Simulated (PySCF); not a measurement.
**GeH₂S: geometry relaxation**

System: GeH₂S.
Method: RKS PBE0-D4/def2-TZVP, density fitting (PySCF 2.14.0).

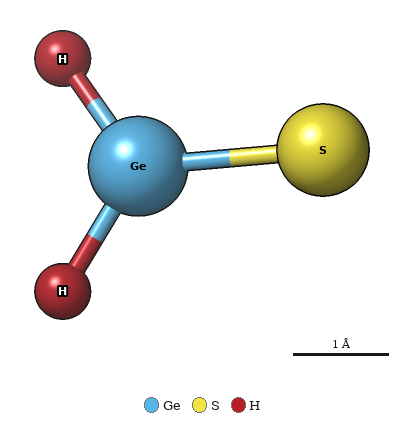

Fig. 1: The input geometry (ball-and-stick view, seen at a tilt). Sticks mark near contacts.

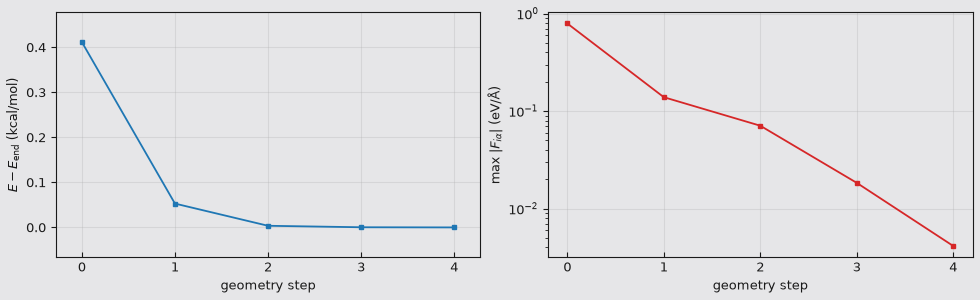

Fig. 2: Progress of the relaxation, step by step (the first geometry is step 0 here and step 1 in the log).

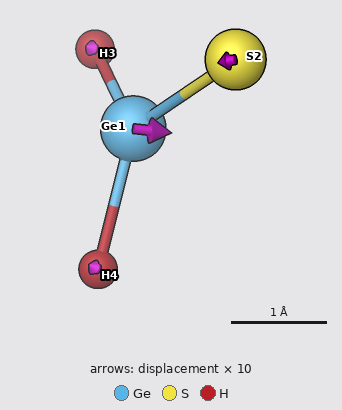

Fig. 3: The starting structure with the displacements as pink arrows, magnified 10 times (ball-and-stick view, seen at a tilt). The two geometries are laid on each other by the best rigid fit. Over 4 geometry steps the energy falls by 0.41 kcal/mol. Largest force component: 0.79 eV/Å at the start, 0.0041 eV/Å at the end. Ge1 moves most after the best rigid fit: 0.043 Å. By element the largest moves are Ge 0.043 Å, S 0.022 Å, H 0.015 Å. Distances before and after: Ge1–S2 2.049 → 2.021 Å. (Atoms are counted from 1 in the order of the input.)

The input and output of the run follow.

## Input
```python
import json, numpy as np
from pyscf import gto, scf, dft, mp, cc
EV, BOHR = 27.211386245988, 0.529177210903
mol = gto.M(atom="""
Ge -0.736426 0.077812 0.153459
S -0.441186 0.255548 -1.866726
H -0.771098 1.266443 1.128650
H -1.107326 -1.237571 0.859013
""", basis="def2-tzvp", charge=0, spin=0, max_memory=7225, verbose=0)
def mean_field(mol, dm=None):
    mf = dft.RKS(mol, xc="pbe0").density_fit()
    mf.conv_tol = 1e-9; mf.grids.level = 4
    mf.kernel(dm0=dm)
    if not mf.converged: mf = mf.newton().run(mf.mo_coeff, mf.mo_occ)
    assert mf.converged
    return mf
def d4(mol):
    from pyscf.dispersion.dftd4 import DFTD4Dispersion
    real = gto.M(atom=[(mol.atom_pure_symbol(i), mol.atom_coord(i)) for i in range(4)], unit='B', charge=mol.charge, spin=None, basis='def2-svp', verbose=0)
    r = DFTD4Dispersion(real, xc="pbe0", atm=True).get_dispersion(grad=True); return r["energy"], r["gradient"]
def energy_and_gradient(mol, dm=None):
    mf = mean_field(mol, dm); e, g = d4(mol)
    return mf, (mf.e_tot + e) * EV, (mf.nuc_grad_method().kernel()[:4] + g) * EV / BOHR
out = {}
# rational-function steps on a BFGS-updated Hessian; the first Hessian (eV/A^2) comes from GFN2-xTB
H = np.load("h0.npy"); x = mol.atom_coords(unit="A").ravel(); dm = old = None; trust = 0.2; steps = []
for it in range(90):
    mol.set_geom_(x.reshape(-1, 3), unit="A"); mf, e, g = energy_and_gradient(mol, dm); g = g.ravel(); dm = mf.make_rdm1()
    print(f"relax step {it + 1}: E = {e:.6f} eV, largest force component {abs(g).max():.4f} eV/A", flush=True); steps.append([e, x.reshape(-1, 3).tolist(), (-g).reshape(-1, 3).tolist()])
    if abs(g).max() < 0.008: out['converged'] = True; break
    if old is not None:
        s, z = x - old[0], g - old[1]
        if s @ z > 1e-8: H = H + np.outer(z, z) / (s @ z) - np.outer(H @ s, H @ s) / (s @ H @ s)
        trust = max(0.03, trust / 2) if e > old[2] + 1e-4 else min(0.35, trust * 1.3)
    w, V = np.linalg.eigh(H); w = np.maximum(abs(w), 0.08); f = V.T @ g; M = np.diag(np.append(w, 0.0)); M[-1, :-1] = M[:-1, -1] = f
    dx = V @ (-f / (w - np.linalg.eigvalsh(M)[0])); big = np.linalg.norm(dx.reshape(-1, 3), axis=1).max(); dx *= min(1, trust / big)
    old = (x, g, e); x = x + dx
out.update(energy=e, forces=steps[-1][2], positions=steps[-1][1], steps=steps)
out['s2'] = mf.spin_square()[0]; out['nelec'] = mol.nelec
print(f"Total energy {out['energy']:.6f} eV, <S^2> {out['s2']:.4f}")
json.dump(out, open("out.json", "w"), default=float)
```

Launched with:
```bash
OMP_NUM_THREADS=4 python run.py
```

## What the program printed
```
relax step 1: E = -67375.381917 eV, largest force component 0.7913 eV/A
relax step 2: E = -67375.397476 eV, largest force component 0.1389 eV/A
relax step 3: E = -67375.399615 eV, largest force component 0.0708 eV/A
relax step 4: E = -67375.399758 eV, largest force component 0.0184 eV/A
relax step 5: E = -67375.399773 eV, largest force component 0.0041 eV/A
Total energy -67375.399773 eV, <S^2> 0.0000
```

## Trajectory as extended XYZ (Å, eV, eV/Å), 5 frames, from step=1 to step=5
```
4
Properties=species:S:1:pos:R:3:forces:R:3 step=1 energy=-67375.38192
Ge   -0.7364    0.0778    0.1535   -0.1274   0.0992  -0.7913
S    -0.4412    0.2555   -1.8667   -0.0353  -0.0746   0.7394
H    -0.7711    1.2664    1.1286    0.0837   0.0065   0.0288
H    -1.1073   -1.2376    0.8590    0.0790  -0.0312   0.0233
4
Properties=species:S:1:pos:R:3:forces:R:3 step=2 energy=-67375.39748
Ge   -0.7990    0.0879    0.1338    0.1389  -0.0203   0.0285
S    -0.4252    0.2508   -1.8461   -0.0450   0.0048   0.0107
H    -0.7478    1.2641    1.1288   -0.0503  -0.0176  -0.0225
H    -1.0844   -1.2418    0.8592   -0.0436   0.0330  -0.0163
4
Properties=species:S:1:pos:R:3:forces:R:3 step=3 energy=-67375.39962
Ge   -0.7736    0.0840    0.1386   -0.0202  -0.0013   0.0347
S    -0.4370    0.2522   -1.8442    0.0164   0.0054  -0.0708
H    -0.7556    1.2624    1.1269    0.0045   0.0175   0.0204
H    -1.0908   -1.2381    0.8579   -0.0007  -0.0216   0.0160
4
Properties=species:S:1:pos:R:3:forces:R:3 step=4 energy=-67375.39976
Ge   -0.7756    0.0840    0.1386   -0.0037   0.0009  -0.0047
S    -0.4303    0.2512   -1.8460   -0.0019  -0.0017   0.0184
H    -0.7582    1.2633    1.1294    0.0017  -0.0075  -0.0075
H    -1.0937   -1.2392    0.8602    0.0038   0.0083  -0.0058
4
Properties=species:S:1:pos:R:3:forces:R:3 step=5 energy=-67375.39977
Ge   -0.7766    0.0839    0.1395    0.0017   0.0003  -0.0041
S    -0.4309    0.2510   -1.8445   -0.0007  -0.0002   0.0022
H    -0.7577    1.2627    1.1296   -0.0003   0.0014   0.0012
H    -1.0932   -1.2391    0.8605   -0.0008  -0.0017   0.0010
```

## Results in brief

| quantity | value |
| --- | --- |
| outcome | converged |
| total energy | −67375.3998 eV |
| largest force (length of the vector) at the end | 0.004 eV/Å |
| hardware | 4 threads of AMD EPYC, 31 GiB of memory available, shared host |
| wall time | 6.8 s (CPU time 24 s) |
| peak memory | 0.97 GiB |
